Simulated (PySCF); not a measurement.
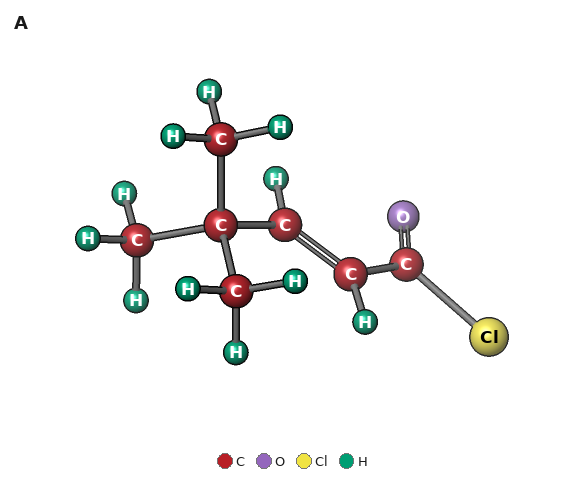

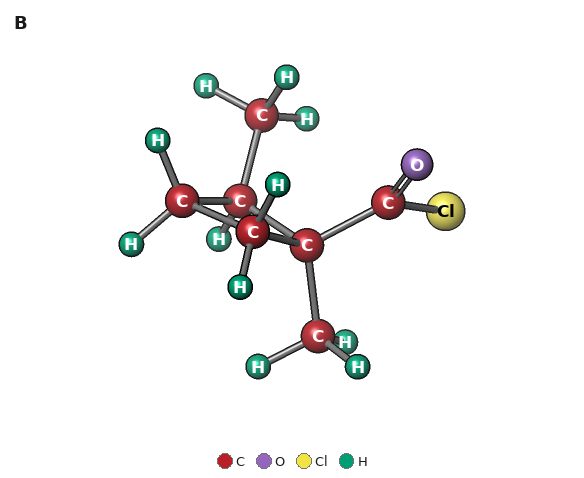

2 stationary structures of one formula. Geometries: GFN2-xTB. Electronic energies: PBE0/pcSseg-1 (PySCF 2.14.0), without zero-point energy. No frequency run is at hand to confirm each as a minimum. Each is one conformer, not always the lowest.

How are they related?

They are constitutional isomers of C7H11ClO: A `CC(C)(C)/C=C/C(=O)Cl`, B `C[C@@H]1CC[C@]1(C)C(=O)Cl`.

Rank them by energy, lowest first.

A is lowest; B lies 13.4 kJ/mol above it.

Timing: of two timed runs behind this (PBE0/pcSseg-1 NMR shielding; inputs of 20 atoms), the shorter took 51 s of wall time and the longer 2 min, on one thread (processor not recorded).
